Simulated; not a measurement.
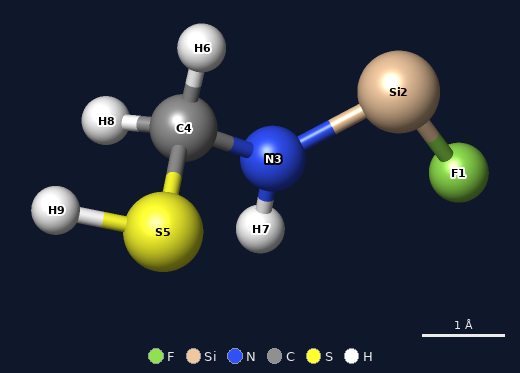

CH4FNSSi, before the relaxation. A ball-and-stick model, seen from a free direction.

The start comes from PBE-D4/def2-SVP.

Computed with an electronic-structure code, RKS PBE0-D4/def2-TZVP.

Input file:
```yaml
crystal:
  periodic: [false, false, false]
  atoms:
    - {symbol: F, position_ang: [1.857686, 0.058272, -2.708957]}
    - {symbol: Si, position_ang: [0.752606, 0.989910, -1.890550]}
    - {symbol: N, position_ang: [0.312067, -0.189416, -0.676772]}
    - {symbol: C, position_ang: [-0.613942, 0.048158, 0.394135]}
    - {symbol: S, position_ang: [0.288045, 0.121934, 2.021635]}
    - {symbol: H, position_ang: [-1.133102, 1.014130, 0.214812]}
    - {symbol: H, position_ang: [0.781777, -1.104376, -0.637952]}
    - {symbol: H, position_ang: [-1.383365, -0.748666, 0.468053]}
    - {symbol: H, position_ang: [-0.773272, -0.236246, 2.798497]}
basis:
  gaussian: {orbitals: def2-TZVP}
hamiltonian: {xc: pbe0, dispersion: d4}
relax: {f_tol: 0.005, max_steps: 150}
```

Launched with:
```bash
dft run in.yaml --threads 4 --pin off --events-out ev --progress --plain --max-ram 10444MiB
```

Where does the relaxation end?

Over 7 accepted moves (8 points after the start) the energy falls by 0.073 eV. The largest force component goes from 1.2 to 0.0032 eV/Å. The line search rejected the trial step at point 4 of the run, counted from 0. H9 moves most after the best rigid fit: 0.098 Å. Largest moves by element: H 0.098 Å, F 0.063 Å, S 0.061 Å, Si 0.047 Å, C 0.022 Å, N 0.018 Å. Some distances before and after: F1–Si2 1.661 → 1.621 Å, Si2–N3 1.749 → 1.713 Å, C4–S5 1.862 → 1.831 Å, S5–H9 1.363 → 1.343 Å.

Step by step:

```
step  E − E(0), eV  largest force component, eV/Å      note
   0        0.0000                         1.1769          
   1       -0.0544                         0.7331          
   2       -0.0721                         0.1046          
   3       -0.0727                         0.0485          
   4       -0.0726                         0.0716  rejected
   5       -0.0729                         0.0090          
   6       -0.0731                         0.0108          
   7       -0.0731                         0.0068          
   8       -0.0731                         0.0032
```

The structure at the end:

```xyz
9

F     1.8172    0.0948   -2.6783
Si    0.7379    0.9738   -1.8485
N     0.3253   -0.2001   -0.6717
C    -0.6044    0.0286    0.3916
S     0.2870    0.0695    1.9908
H    -1.1009    0.9881    0.2271
H     0.7760   -1.1067   -0.6438
H    -1.3657   -0.7523    0.4421
H    -0.7839   -0.1421    2.7737
```

The end point in the same view:

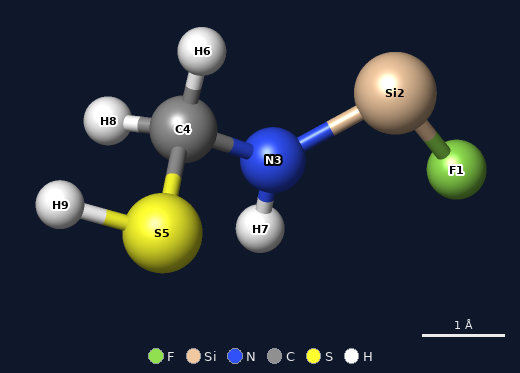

The PBE0-D4/def2-TZVP relaxation behind this (9 atoms in its input) took 23 s (wall time) on 4 threads of Intel Xeon at 2.8 GHz. The host was shared, so the time is rough. The program was a development build.
